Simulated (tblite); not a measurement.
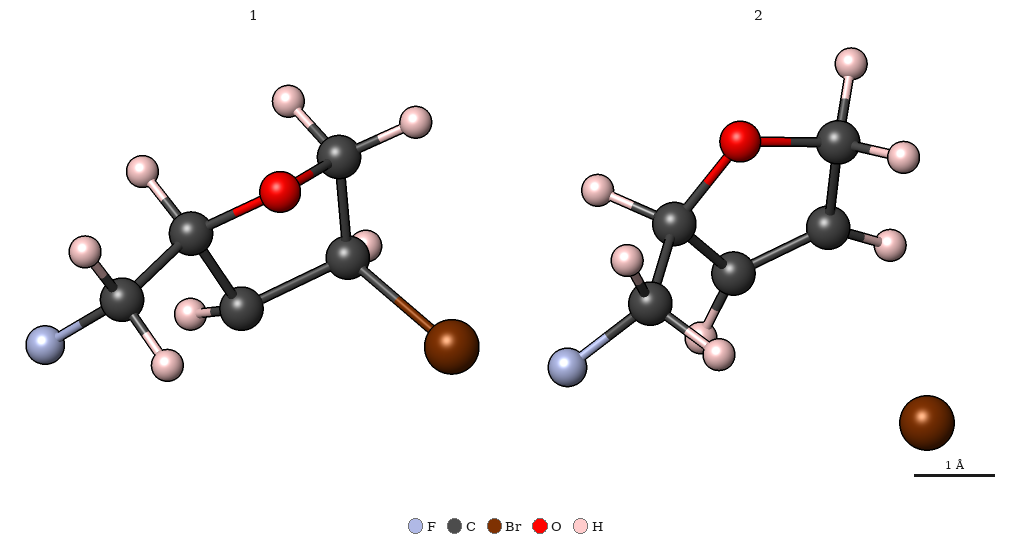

Two geometries of C5H7BrFO (multiplicity 2), drawn at one scale. One is the start of a relaxation, the other its converged end. Style: ball-and-stick. Shown at a tilt.

Level of theory: tblite, GFN2-xTB geometry optimisation, gas phase. 

**Which geometry has the lower energy?**

Structure 2 is the relaxed one. Over 92 geometry steps the energy falls by 34.1 kcal/mol. The atom that moves furthest after the best rigid fit is the Br atom (1.13 Å). Largest moves by element: Br 1.13 Å, O 0.95 Å, H 0.87 Å, C 0.61 Å, F 0.59 Å. Some distances before and after: Br–C 1.944 → 3.190 Å, Br–C 2.783 → 3.753 Å, Br–C 2.765 → 3.423 Å, C–C 1.508 → 1.330 Å. Bonds break, among them: Br–C (1.94 → 3.19 Å). Among the angles between lasting bonds that change: C–C–H 113.5° → 128.7°, C–C–H 114.1° → 128.1°, C–C–H 109.5° → 122.0°. Cost: 0.65 s on 1 thread of Arm Neoverse V2, on a shared host.
